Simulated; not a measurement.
# Run report: CH3F2Ga (charge +1), single-point calculation

- system: CH3F2Ga, charge +1, multiplicity 2
- method: revPBE/def2-SVP, UKS

The geometry is that of the parent species in another charge or spin state. The geometry comes from this level: PBE0-D4/def2-TZVP.

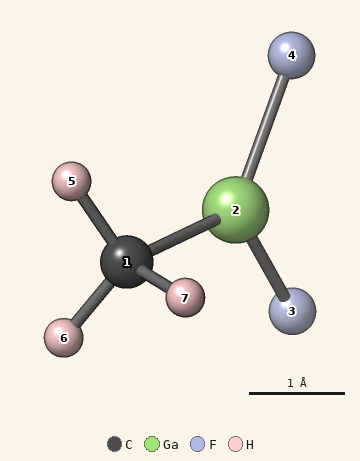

**Figure 1.** The structure (ball-and-stick view, seen at a tilt; atoms are numbered from 1 in the order of the input). Sticks mark near contacts.

Input file:
```yaml
basis:
  gaussian:
    orbitals: def2-SVP
crystal:
  periodic: [false, false, false]
  atoms:
    - {symbol: C, position_ang: [-0.332500, 0.860400, -0.249800]}
    - {symbol: Ga, position_ang: [0.330500, -0.884100, 0.260900]}
    - {symbol: F, position_ang: [1.366200, -1.190700, 1.634200]}
    - {symbol: F, position_ang: [-0.015100, -2.369900, -0.590900]}
    - {symbol: H, position_ang: [-1.261600, 0.758700, -0.809400]}
    - {symbol: H, position_ang: [-0.494800, 1.471400, 0.637600]}
    - {symbol: H, position_ang: [0.407200, 1.354300, -0.882400]}
hamiltonian:
  xc: {name: revPBE}
output: {orbitals: {seedname: orbitals}}
total_charge: 1
magnetization:
  spin_polarized: true
  initial_magnetization: 1
accuracy: high
```

Hardware: 1 thread of Arm Neoverse V2, 24 GiB of memory available, shared host.

Launched with:
```bash
dft run input.yaml --threads 1 --pin off --max-ram 2610MiB --events-out events.jsonl --progress --plain --runs-dir runs
```

Log:
```
Functional definition: revPBE
  name "revPBE"
  parameter kappa = 1.245
  parameter beta = 0.06672455060314922
  exchange = pbe_x(kappa = kappa, mu = beta*pi^2/3)
  correlation = pbe_c(beta = beta)
1882 factors; integrals over basis functions are off by at most 1.0e-8 eV
mean field evaluation 1: about -58851.2783 eV, gradient 7.5e1 eV
mean field evaluation 2: about -58677.4858 eV, gradient 2.1e2 eV
mean field evaluation 4: about -58861.4611 eV, gradient 4.3e1 eV
mean field evaluation 8: about -58870.9958 eV, gradient 1.4e0 eV
mean field evaluation 16: about -58871.0016 eV, gradient 6.3e-3 eV
mean field evaluation 32: about -58868.5599 eV, gradient 1.5e1 eV
mean field -58871.00161795 eV, -2163.4694052615 hartree, gradient 1.0e-8 eV, S^2 0.753596; 6 other end points of the search recorded, 0 dependent functions left out
reference -58871.00162281 eV, -2163.4694054402 hartree; 29, 28 occupied and 60, 61 virtual orbitals, 1882 factors
Total energy: -58871.00162281 eV, -2163.4694054402 hartree
```

Summary:

- outcome: converged
- total energy: −2163.469405 hartree
- basis functions: 89
- ⟨S²⟩: 0.754
- SCF solution under orbital rotations: stable
- HOMO (either spin): −15.32 eV
- LUMO (either spin): −14.82 eV
- wall time: 15 s
- peak memory: 0.28 GiB
